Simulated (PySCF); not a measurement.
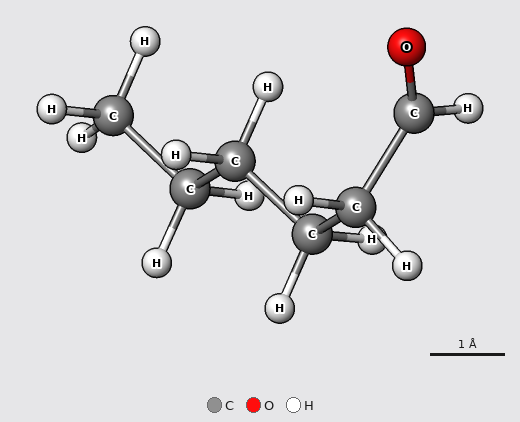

Figure 1. The structure (ball-and-stick view, seen at a tilt).

NMR shielding calculation of C6H12O

C6H12O, computed with GIAO PBE0/pcSseg-1 NMR shielding, non-relativistic, IEF-PCM chloroform (PySCF 2.14.0).

The geometry comes from this level: PBE0-D3(BJ)/def2-SVP. Figures and captions count atoms from 1; the log counts them from 0 in places.

## What the program printed
```
coarse grid: 15048 points
cycle   1  E = -310.4999524971  dE =  6.228e-01  |g| = 7.767e-01  |ddm| = 3.624e+00
cycle   2  E = -310.2357384263  dE =  2.642e-01  |g| = 1.417e+00  |ddm| = 1.639e+00
cycle   3  E = -310.6200633224  dE = -3.843e-01  |g| = 1.523e-01  |ddm| = 1.174e+00
cycle   4  E = -310.6252898166  dE = -5.226e-03  |g| = 4.618e-02  |ddm| = 1.478e-01
cycle   5  E = -310.6257808752  dE = -4.911e-04  |g| = 7.375e-03  |ddm| = 4.026e-02
cycle   6  E = -310.6257921155  dE = -1.124e-05  |g| = 2.688e-03  |ddm| = 6.797e-03
cycle   7  E = -310.6257936100  dE = -1.494e-06  |g| = 6.233e-04  |ddm| = 2.626e-03
final grid: 142920 points
cycle   8  E = -310.6792738866  dE = -2.774e-05  |g| = 1.189e-02  |ddm| = 2.695e-02
cycle   9  E = -310.6792227111  dE =  5.118e-05  |g| = 2.030e-02  |ddm| = 2.153e-02
cycle  10  E = -310.6793031133  dE = -8.040e-05  |g| = 2.437e-03  |ddm| = 1.382e-02
cycle  11  E = -310.6793043755  dE = -1.262e-06  |g| = 1.143e-04  |ddm| = 1.717e-03
cycle  12  E = -310.6793043780  dE = -2.488e-09  |g| = 6.299e-05  |ddm| = 1.746e-04
cycle  13  E = -310.6793043790  dE = -9.326e-10  |g| = 1.466e-05  |ddm| = 6.420e-05
```

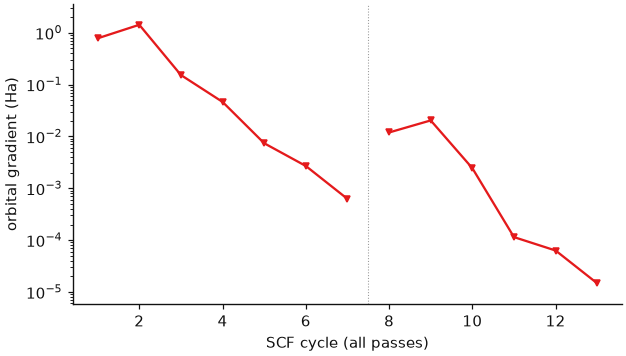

Figure 2. Convergence of the self-consistent field: orbital gradient against the SCF cycle. The dotted line marks the change from a coarse to the final integration grid. The first 7 cycles use a coarse grid, the final grid takes over at cycle 8, and the field converges after 13 cycles in all.

```
converged SCF energy = -310.6793043790

GIAO shielding tensors (ppm)
atom      isotropic    diamagn.    paramagn.     s11        s22        s33       span
  0 C      168.495     245.174     -76.680    156.892    162.085    186.506     29.614
  1 C      157.622     247.262     -89.641    145.477    155.316    172.071     26.594
  2 C      149.185     251.688    -102.503    130.150    144.023    173.382     43.233
  3 C      158.139     249.479     -91.340    146.429    153.869    174.118     27.690
  4 C      136.350     249.555    -113.205    113.876    133.742    161.431     47.555
  5 C      -28.798     249.282    -278.080   -122.666    -49.590     85.863    208.529
  6 O     -342.221     397.318    -739.539   -935.475   -430.285    339.096   1274.570
  7 H       30.356      28.974       1.382     26.245     28.537     36.287     10.041
  8 H       30.376      29.216       1.161     26.279     28.663     36.188      9.909
  9 H       30.067      26.831       3.236     25.470     27.304     37.427     11.957
 10 H       30.039      31.717      -1.678     25.093     30.138     34.886      9.793
 11 H       30.035      31.430      -1.395     25.252     30.007     34.845      9.593
 12 H       30.304      34.319      -4.014     25.659     30.971     34.283      8.623
 13 H       30.379      34.640      -4.261     25.661     31.623     33.853      8.192
 14 H       29.382      32.570      -3.187     24.930     28.971     34.246      9.316
 15 H       29.764      32.180      -2.416     25.130     29.358     34.805      9.675
 16 H       29.222      30.887      -1.665     26.262     28.493     32.912      6.650
 17 H       28.768      27.668       1.100     24.899     26.954     34.451      9.552
 18 H       21.530      28.115      -6.585     18.765     20.465     25.361      6.596
```

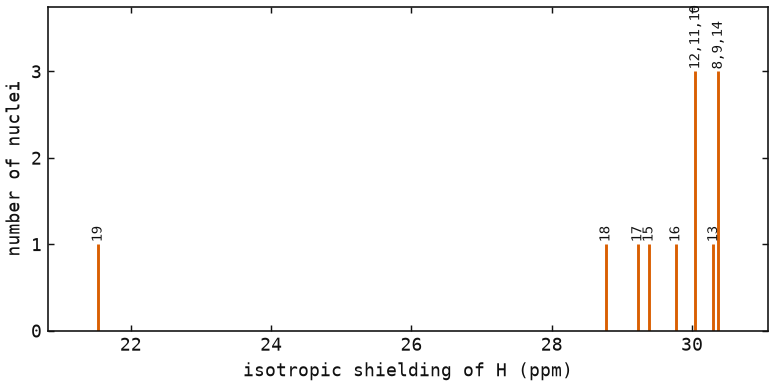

Figure 3. Isotropic shieldings of the hydrogen nuclei in this fixed geometry, labelled by atom number; shielding grows to the right, so chemical shift grows to the left. The least shielded is H19 (21.5 ppm), the most shielded H14 (30.4 ppm).

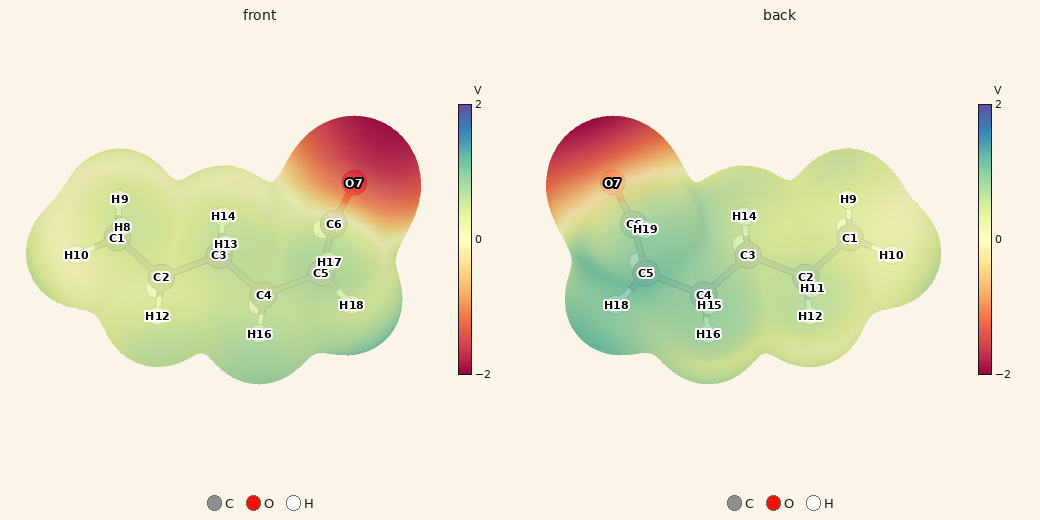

Figure 4. The electrostatic potential painted on the density surface at 0.002 e/bohr³, seen at a tilt and from behind; red is negative and blue positive.

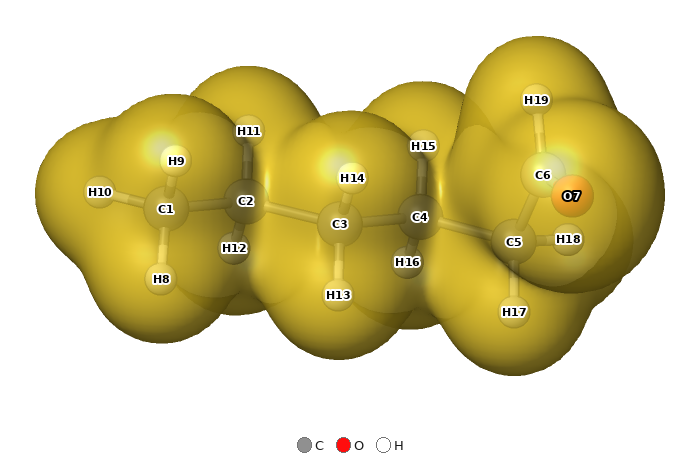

Figure 5. Isosurface of the total electron density at 0.05 e/Å³ (yellow), seen from the side. At this value the surface is in one piece. On the grid the lowest density along these lines, outside the cores, is 2.9 e/Å³ (C–O, 1.20 Å), 1.8 e/Å³ (C–C, 1.50 Å) and 1.8 e/Å³ (C–H, 1.10 Å).

The run was set up as follows.

## Input
```
{"job": {"xc": "PBE0", "basis": "pcSseg-1", "solvent": "chloroform", "kind": "nmr", "pop": true}, "charge": 0, "multiplicity": 1}
C     -2.678750     0.985311    -0.037612
C     -1.723889    -0.196992    -0.010886
C     -0.268391     0.206111     0.178267
C      0.692969    -0.974262     0.201069
C      2.147263    -0.567547     0.419713
C      2.700997     0.244097    -0.718020
O      3.322576     1.265307    -0.603129
H     -2.626573     1.561971     0.899862
H     -2.435831     1.675927    -0.861127
H     -3.722079     0.662026    -0.171519
H     -1.821064    -0.774680    -0.947443
H     -2.013475    -0.891120     0.798252
H     -0.163310     0.777983     1.118130
H      0.023095     0.907477    -0.625704
H      0.608233    -1.536599    -0.747000
H      0.393431    -1.680303     0.993324
H      2.283638     0.007047     1.349221
H      2.777444    -1.473254     0.493580
H      2.493910    -0.189251    -1.736440
```

The first line tells a small driver script what to run in PySCF; the rest is the geometry in Å.

Command:
```bash
OMP_NUM_THREADS=1 python <driver script> task.json out
```

## Results in brief

```json
{"quantity": "outcome", "value": "converged"}
{"quantity": "total energy", "value": "−310.679304 hartree"}
{"quantity": "HOMO", "value": "−7.38 eV"}
{"quantity": "LUMO", "value": "−0.58 eV"}
{"quantity": "dipole moment", "value": "3.49 D"}
{"quantity": "isotropic shielding, C", "value": "−28.8 to 168.5 ppm"}
{"quantity": "isotropic shielding, O", "value": "−342.2 ppm"}
{"quantity": "isotropic shielding, H", "value": "21.5 to 30.4 ppm"}
{"quantity": "hardware", "value": "1 CPU thread, shared host"}
{"quantity": "wall time", "value": "30 s"}
{"quantity": "peak memory", "value": "1.1 GiB"}
```

Hardware: one thread of Arm Neoverse V1. The machine was shared with other jobs.
